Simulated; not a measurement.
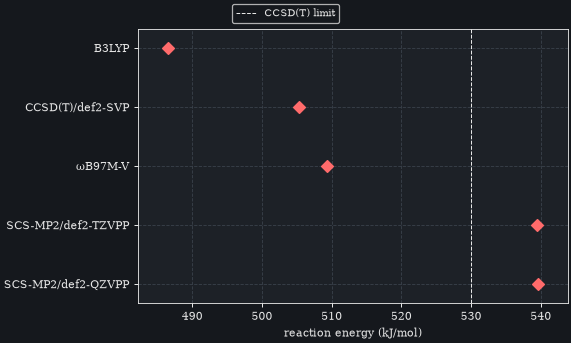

Electronic reaction energy of SiIF₃ (F[Si](F)(F)I) → IF (FI) + SiF₂ (F[Si]F) [singlet] (SMILES in brackets) at several levels (functionals in def2-TZVPP unless a basis is named), isolated molecules at PBE0-D4 triple-zeta geometries, minima by their frequencies, no zero-point or thermal terms. The line is frozen-core CCSD(T) at the basis limit (MP2 extrapolated from triple and quadruple zeta, plus CCSD(T) less MP2 in a smaller set). No dispersion term is added to B3LYP. The distance of CCSD(T)/def2-SVP, SCS-MP2/def2-TZVPP and SCS-MP2/def2-QZVPP to the limit includes basis error. Core potentials past Kr.

Which level comes closest to the line (CCSD(T) limit), and which misses most?

Answer. Closest SCS-MP2/def2-TZVPP (539.5 kJ/mol), against 530.0 kJ/mol; farthest B3LYP (486.5 kJ/mol).

What do zero-point energy and temperature add?

Answer. Zero-point change −11.2 kJ/mol; at 298.15 K and 1 bar the CCSD(T) limit plus thermal terms gives an enthalpy of reaction of 521.6 and a free energy of 472.7 kJ/mol (harmonic PBE0-D4 modes, ideal gas).

Known limits of this run: outer-core shells are correlated without core-valence functions, which makes the correlated values less sure; spin-orbit coupling is left out, and with I it can shift these values.
